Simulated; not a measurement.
## TeWS monolayer, Janus: optical mode 6 A1 to A' against strain, fitted and tested on a withheld row

System: TeWS monolayer, Janus, 1 W, 1 S and 1 Te in the cell. From the study “TeWS monolayer, Janus under uniaxial strain along a, the zigzag direction, with the width clamped”.

Method: DFT PBEsol, scalar-relativistic, plane waves, PAW; PAW set soft_1. Settings shared by all rows: cutoff 420 eV, 9×9×1 k-mesh. The width is clamped, so the contraction across the strain that a free sheet shows is left out. These are harmonic frequencies at zero temperature: anharmonic shifts, linewidths and thermal expansion are left out. Spin-orbit coupling is left out, which can matter for the heavy elements here. The starting cell was built on a prototype and not taken from a measurement. The PAW files were made for PBE; the program adapts parts of them to the functional of the run, but their partial waves stay those of PBE, an approximation that was not tested in this session. Only the zone centre was solved, so an instability at another wavevector cannot show here.

Optical modes are counted from below at rest and tracked from member to member by their patterns, and modes that stay within 0.3 cm⁻¹ of each other stand once; the cell is clamped and the atoms are relaxed.

Computed values, one withheld:

| strain (%) | optical mode 6 A1 to A' (cm⁻¹) |
| --- | --- |
| -3 | 403.22 |
| -2 | ? |
| -1 | 398.46 |
| 0 | 396.08 |
| 1 | 393.72 |
| 2 | 391.39 |
| 3 | 389.09 |
| 4 | 386.84 |
| 5 | 384.65 |

What optical mode 6 A1 to A' should the row at strain = -2 % hold? Fit a suitable law to the other rows.

**Law.** A mode that keeps its pattern shifts smoothly with strain, linearly at first; a cubic holds the slope and its change. In symbols, ω = c0 + c1 x + c2 x² + c3 x³, x in %, with optical mode 6 A1 to A' in cm⁻¹.

**Fit.** Least squares on 8 rows gives c0 = 396.082, c1 = -2.3705, c2 = 0.0081767 and c3 = 0.0017265.

```
strain (%)  computed      fit  computed − fit
        -3    403.22  403.220           0.000
        -1    398.46  398.459           0.001
         0    396.08  396.082          -0.002
         1    393.72  393.721          -0.001
         2    391.39  391.388           0.002
         3    389.09  389.091          -0.001
         4    386.84  386.841          -0.001
         5    384.65  384.650           0.000
```

At zero strain the mode shifts by -2.37 cm⁻¹, or -0.598 %, for each percent of strain.

**Prediction.** At strain = -2 % the law predicts 400.842 cm⁻¹. The computed value is 400.84 cm⁻¹, within one unit of its last digit of the prediction. The row lies between fitted rows, so this is an interpolation. The miss is of the size of the rounding of the printed values.

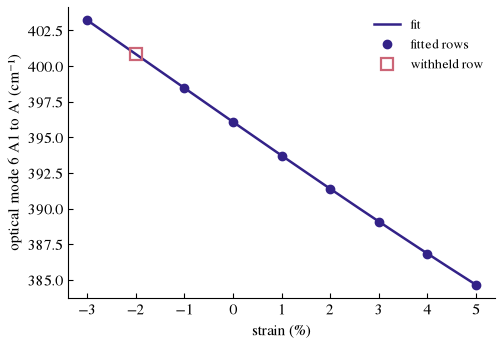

The rows, the fitted law and the withheld row.

Measured cost of this study's runs, whether or not they are used above (PBEsol, TeWS, 3 atoms, k-mesh 9×9×1, cutoff 420 eV), all on 4 threads of Arm Neoverse V2, shared host:

| run | runs | wall time |
| --- | --- | --- |
| cell relaxation | 3 | 8.8 to 15 s each |
| DFPT phonons | 9 | 32 to 42 s each |
| relaxation of atoms | 8 | 19 to 20 s each |

[Logs are printed without paths, hosts, clocks, repeated set-up lines and the standing remarks that a program may print on its own settings, such as how far it seeks lower states.]

[Hosts, paths, dates, database ids (printed as entryN), source tags and the programs' standing remarks are cut or masked in the printed files.]
